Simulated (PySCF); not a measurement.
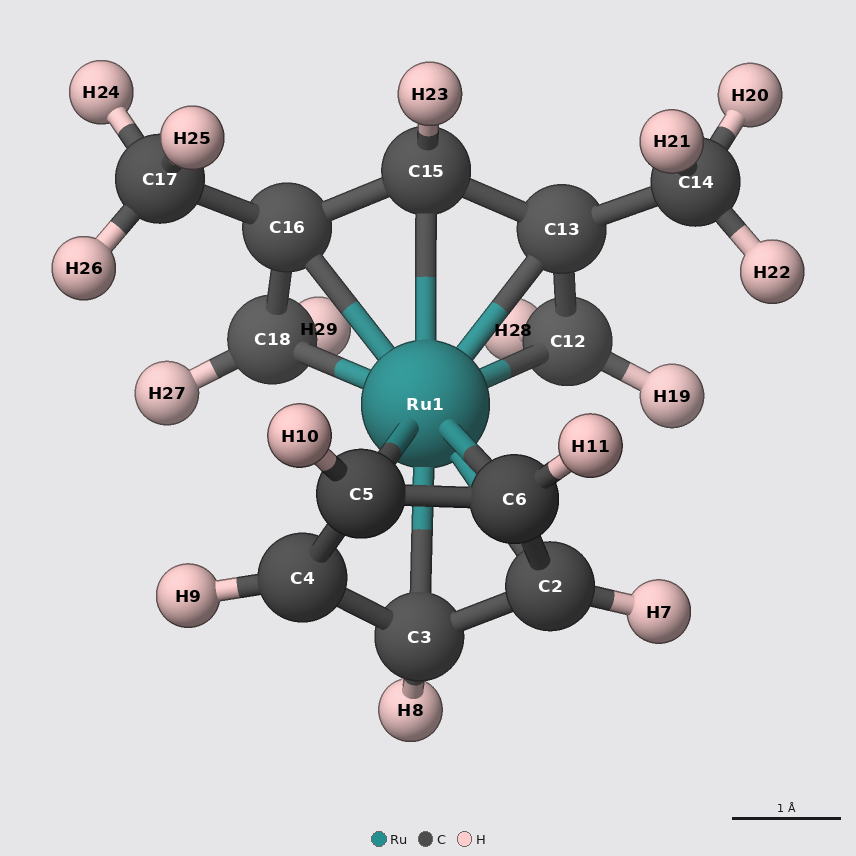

Numbered structure. The species is neutral and a spin singlet. Computed geometry: PBE0-D3(BJ)/def2-SVP optimisation. No frequency run is at hand to confirm it as a minimum.

What are the angles Ru1–C3–C4, Ru1–C5–C6, Ru1–C12–H19, Ru1–C18–H27, C3–Ru1–C18, C3–C4–H9, C4–Ru1–C6, C5–Ru1–C12, C6–Ru1–C13, C13–Ru1–C16, C13–C14–H22, C15–Ru1–C16?

| angle | degrees |
| --- | --- |
| Ru1–C3–C4 | 71.4 |
| Ru1–C5–C6 | 71.6 |
| Ru1–C12–H19 | 118.1 |
| Ru1–C18–H27 | 118.0 |
| C3–Ru1–C18 | 108.4 |
| C3–C4–H9 | 125.7 |
| C4–Ru1–C6 | 62.8 |
| C5–Ru1–C12 | 157.3 |
| C6–Ru1–C13 | 108.4 |
| C13–Ru1–C16 | 73.0 |
| C13–C14–H22 | 110.5 |
| C15–Ru1–C16 | 38.7 |

The PBE0-D3(BJ)/def2-SVP geometry optimisation behind this (29 atoms in its input) took 6.9 min on 2 threads of Intel Xeon Platinum 8581C, with a peak memory of 2.4 GiB. The host was shared with other jobs.
